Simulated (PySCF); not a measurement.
# Run report: CH$_{4}$O$_{2}$Si, excited-state calculation

CH$_{4}$O$_{2}$Si, computed with TDA TPSS/def2-SVPD, vertical, gas phase, core orbitals frozen in the response (PySCF 2.14.0).

The run did not end well. The geometry comes from this level: GFN2-xTB.

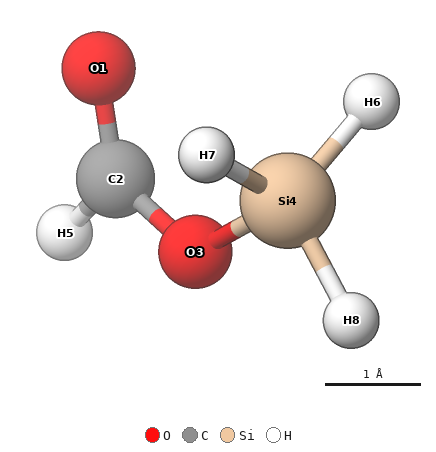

Fig. 1: The input geometry (ball-and-stick view, seen at a tilt; atoms are numbered from 1 in the order of the input). Bond lengths as drawn: C–H 1.11 Å, C–O 1.19 to 1.31 Å, H–Si 1.46 Å and O–Si 1.67 Å.

**Input**
```
{"job": {"kind": "uv", "xc": "TPSS", "basis": "def2-SVPD", "nstates": 1, "ntriplets": 0, "tda": true, "scf": {"max_cycle": 1}}, "charge": 0, "multiplicity": 1}
O      1.551879    -0.945905     0.654963
C      1.467106     0.082411     0.054532
O      0.352316     0.637154    -0.347794
Si    -1.160166    -0.024264    -0.071673
H      2.340637     0.694129    -0.235315
H     -1.225033    -1.328139    -0.720375
H     -1.370682    -0.115842     1.367851
H     -1.947000     1.009869    -0.726753
```

The first line tells a small driver script what to run in PySCF; the rest is the geometry in Å.

Hardware: 1 CPU thread, shared host.

Command:
```bash
OMP_NUM_THREADS=1 python <driver script> task.json out
```

**Log**
```
final grid: 67040 points
cycle   1  E = -480.1468490547  dE =  5.555e-01  |g| = 9.477e-01  |ddm| = 3.430e+00
SCF not converged, last energy = -480.1468490547
```

**Outcome**

| quantity | value |
| --- | --- |
| outcome | not converged |
| total energy | −480.146849 hartree |
| HOMO | −9.85 eV |
| LUMO | −2.66 eV |
| dipole moment | 3.30 D |
| wall time | 1.9 s |
| peak memory | 0.44 GiB |

**What went wrong**

Some settings of this run were drawn to be unusual or wrong. The run did not converge. At least one of its steps failed, so the values that rest on that step are not results.

Hardware: one thread of Arm Neoverse V1. The machine was shared with other jobs.
